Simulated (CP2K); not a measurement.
Consider cyanoketene at its PBE geometry (Å).

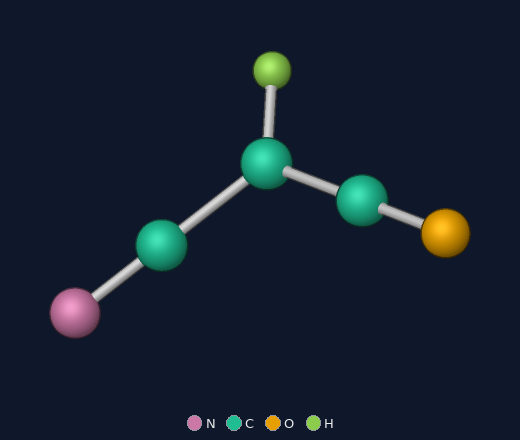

The molecule (nitrogen pink, carbon teal, oxygen orange, hydrogen green).

```xyz
6

N     2.2322   -0.7726   -0.0394
C     1.2078   -0.2158    0.0360
C    -0.0335    0.4559    0.1269
C    -1.1614   -0.1976   -0.1520
O    -2.1460   -0.7721   -0.3976
H    -0.0992    1.5022    0.4260
```

Method: CP2K XAS_TDP, all-electron GAPW, PBEh(45%), aug-cc-pVDZ, TDA, GW2X-corrected core level, no relativity.

Question: Predict the bright core excitations at the O K edge.

Leading lines: O5 533.11 eV. The leading line of an atom is its first one with 35 % of the strongest within 2.5 eV of its lowest line over the strength cut. Core ionisation energies at this level: O5 541.22 eV.

The first six lines of each atom with a strength over 0.0015:

```
            atom  energy (eV)  states  strength, one atom  above the computed threshold
O5 (bonded to C)       533.11       1              0.0430                              
                       536.21       1              0.0277                              
                       538.44       1              0.0036                              
                       540.50       1              0.0077                              
                       540.69       1              0.0017                              
                       541.12       1              0.0068
```

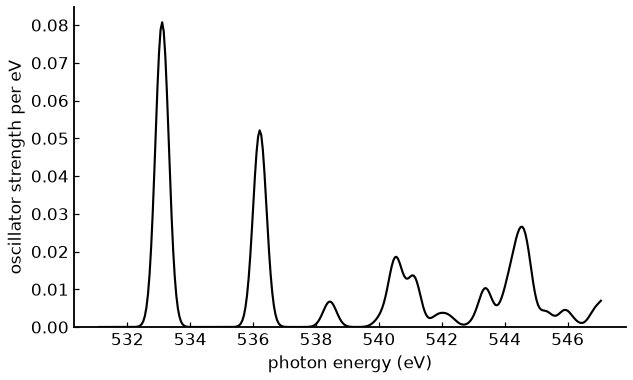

All atoms added, broadened by 0.5 eV.

Lines are vertical, at one geometry, with no vibrational structure. GW2X ionisation energies and lines can be off by 1 to 2 eV either way, and a good line position may hide errors that cancel. These values hold no scalar relativity, about 0.4 eV for O 1s. Rydberg lines, and the discretised continuum above threshold, depend on the basis and the box.

Run time: 15 s on 2 threads of Arm Neoverse V1, shared host (CP2K, core-level spectrum, PBEh(45%), all-electron, C3HNO, 6 atoms, basis aug-cc-pVDZ).

[Banner, clock and machine lines of the logs are left out without a mark of their own.]

[Logs are printed without paths, hosts, clocks, repeated set-up lines and the standing remarks that a program may print on its own settings, such as how far it seeks lower states.]

[Hosts, paths, dates, database ids (printed as entryN), source tags and the programs' standing remarks are cut or masked in the printed files.]
